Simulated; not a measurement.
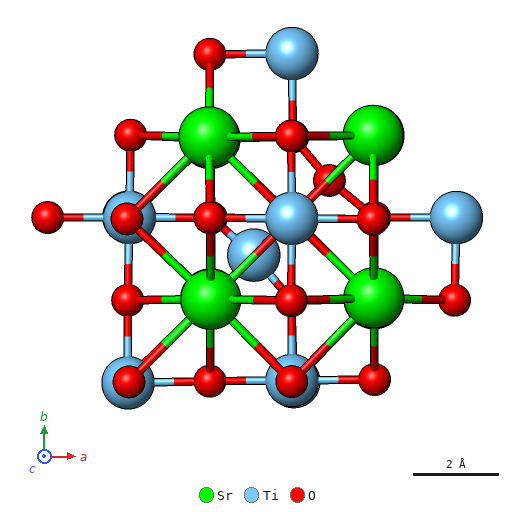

A defect cell of composition Sr8Ti8O25 (cell charge −1), before the relaxation. A ball-and-stick model of the atoms within 5.0 Å of the atom that moves most (axes of the cell of the calculation (origin shifted)), seen along the c axis.

Theory: DFT, PBEsol, PAW, plane waves.

Input
```yaml
crystal:
  lattice:
    - [7.782821, 0.000000, 0.000000]
    - [0.000000, 7.782821, 0.000000]
    - [0.000000, 0.000000, 7.782821]
  atoms:
    - { symbol: Sr, position: [0.000599, 0.002489, 0.997597] }
    - { symbol: Sr, position: [0.001555, 0.000862, 0.498133] }
    - { symbol: Sr, position: [0.999280, 0.492597, 0.999523] }
    - { symbol: Sr, position: [0.995516, 0.497792, 0.495797] }
    - { symbol: Sr, position: [0.500092, 0.002333, 0.001959] }
    - { symbol: Sr, position: [0.500120, 0.005452, 0.499136] }
    - { symbol: Sr, position: [0.500737, 0.502369, 0.997459] }
    - { symbol: Sr, position: [0.498002, 0.502776, 0.500323] }
    - { symbol: Ti, position: [0.132743, 0.136237, 0.244769], spin: 0.125 }
    - { symbol: Ti, position: [0.249226, 0.248444, 0.748755] }
    - { symbol: Ti, position: [0.249820, 0.752773, 0.248046] }
    - { symbol: Ti, position: [0.255240, 0.749215, 0.751574] }
    - { symbol: Ti, position: [0.752601, 0.251147, 0.250712] }
    - { symbol: Ti, position: [0.750820, 0.252295, 0.748157] }
    - { symbol: Ti, position: [0.748216, 0.745507, 0.252645] }
    - { symbol: Ti, position: [0.751324, 0.744648, 0.753004] }
    - { symbol: O, position: [0.247767, 0.254238, 0.000948], spin: 0.125 }
    - { symbol: O, position: [0.247921, 0.246655, 0.498490], spin: 0.125 }
    - { symbol: O, position: [0.253787, 0.749651, 0.996538] }
    - { symbol: O, position: [0.248901, 0.749230, 0.497042] }
    - { symbol: O, position: [0.748923, 0.248999, 0.002792] }
    - { symbol: O, position: [0.744839, 0.246997, 0.499537] }
    - { symbol: O, position: [0.744020, 0.752001, 0.001432] }
    - { symbol: O, position: [0.751061, 0.748424, 0.498721] }
    - { symbol: O, position: [0.003038, 0.250415, 0.247303], spin: 0.125 }
    - { symbol: O, position: [0.998341, 0.250554, 0.749584] }
    - { symbol: O, position: [0.998602, 0.750574, 0.252305] }
    - { symbol: O, position: [0.997199, 0.749947, 0.745484] }
    - { symbol: O, position: [0.502359, 0.251160, 0.248550], spin: 0.125 }
    - { symbol: O, position: [0.497746, 0.246019, 0.752901] }
    - { symbol: O, position: [0.502212, 0.755650, 0.254872] }
    - { symbol: O, position: [0.496943, 0.746055, 0.751190] }
    - { symbol: O, position: [0.247590, 0.997532, 0.251450], spin: 0.125 }
    - { symbol: O, position: [0.247381, 0.996728, 0.747843] }
    - { symbol: O, position: [0.252271, 0.498038, 0.249570], spin: 0.125 }
    - { symbol: O, position: [0.247413, 0.500618, 0.755022] }
    - { symbol: O, position: [0.747053, 0.998043, 0.255268] }
    - { symbol: O, position: [0.748356, 0.001089, 0.747118] }
    - { symbol: O, position: [0.756134, 0.503035, 0.254711] }
    - { symbol: O, position: [0.749282, 0.495896, 0.754003] }
    - { symbol: O, position: [0.364208, 0.364454, 0.250447], spin: 0.125 }
  symmetry: { detect: false }
kpoints:
  mp_grid: { grid: [1, 1, 1], shift: [0.25, 0.25, 0.25] }
hamiltonian:
  xc: pbesol
total_charge: -1
magnetization:
  spin_polarized: true
scf:
  occupations: { method: fermi_dirac, width: 0.01 }
relax:
  f_tol: 0.03
  max_steps: 80
  escape_saddle: false
  adjacent_minimum: "off"
output:
  forces: true
  eigenvalues: true
  populations: true
  charged_corrections: { epsilon: 300 }
```

Launched with:
```bash
dft run in.yaml --threads 4 --pin off --max-ram 61750MiB --runs-dir r --events-out ev --progress --plain --backend cuda --devices 0, --max-vram 37GiB
```

**Where does the relaxation end?**

Ti9 moves most: 1.24 Å roughly along [1 1 0]. Largest moves by element: Ti 1.24 Å, O 1.11 Å, Sr 0.20 Å. The lattice vectors keep their values. Some distances before and after: O29–O41 1.391 → 2.550 Å, Ti11–O41 3.151 → 2.038 Å, Ti9–O29 3.013 → 1.923 Å, Sr7–Ti9 4.475 → 3.473 Å. New near contacts form, among them: Ti11–O41 (3.15 → 2.04 Å), Ti9–O29 (3.01 → 1.92 Å), Ti9–O35 (2.97 → 2.05 Å). Bond angles that change, for instance: O25–Ti9–O33 170.5° → 84.6°, Ti11–O35–O41 140.6° → 66.3°, O17–Ti9–O18 113.8° → 174.7°. Over 22 accepted moves (26 points after the start) the energy falls by 25.332 eV per cell of the calculation. The largest force component goes from 30 to 0.018 eV/Å. The line search rejected the trial steps at points 10, 15, 18 of the run, counted from 0. 1 step only repeated the SCF at the same geometry. The forces were under the threshold at step 19 (counted from 0), but the run went on from there. Cost: 59 s on 1 × NVIDIA H100 80GB HBM3 with 4 threads of AMD EPYC 7R13 Processor, peak memory 1.2 GiB.

The end point in the same view:

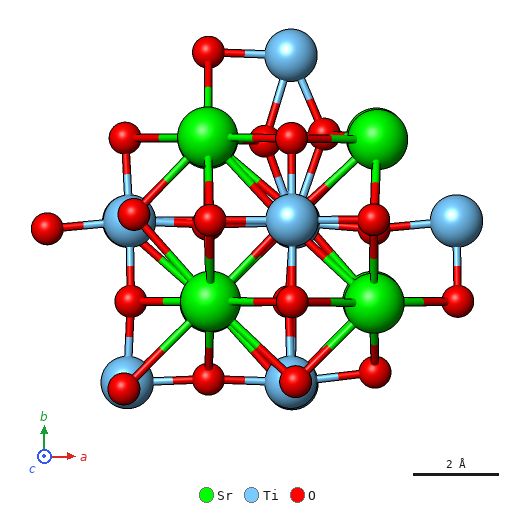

Limits of the set-up: the periodic images lie only 7.8 Å apart, so the values are limited by the cell's size; the cell is charged, on a uniform background, and energies carry no finite-size correction.
